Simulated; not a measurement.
# Atomic motion in the optical modes of AlH₃

AlH₃, cubic, space group Pm3̄m (No. 221). The arrows show how the atoms move in two of the vibrations at the zone centre; half a period later all arrows turn round. Modes computed with PBEsol by linear response (a plane-wave cutoff of 420 eV and 10 × 10 × 10 k-points), at the computed lattice constants.

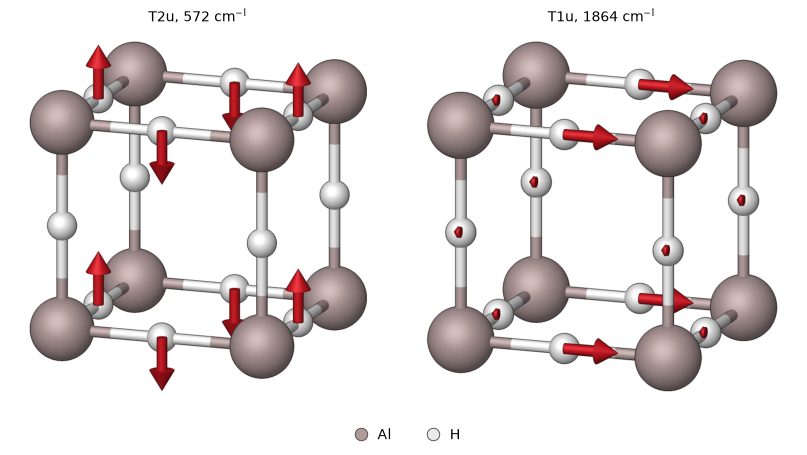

The T2u mode at 572 cm⁻¹ is threefold, so the motion can also point elsewhere; in it the Al atom stays at rest and the H atoms move. The T1u mode at 1864 cm⁻¹ is threefold, so the motion can also point elsewhere; in it H has 98 % of the kinetic energy. It absorbs infrared light. The electric field that a polar vibration sets up near the zone centre splits off a longitudinal mode at a higher frequency, which isn't drawn here.

Away from the zone centre this structure has imaginary frequencies with PBEsol, so it isn't stable at this level.

The structure was drawn up for calculations; no measured crystal of this kind stands behind it.

Measured cost: 20 s on 4 threads of Arm Neoverse V2, shared host (DFPT phonons and Raman tensors, PBEsol, AlH3, 4 atoms, k-mesh 10×10×10, cutoff 420 eV).
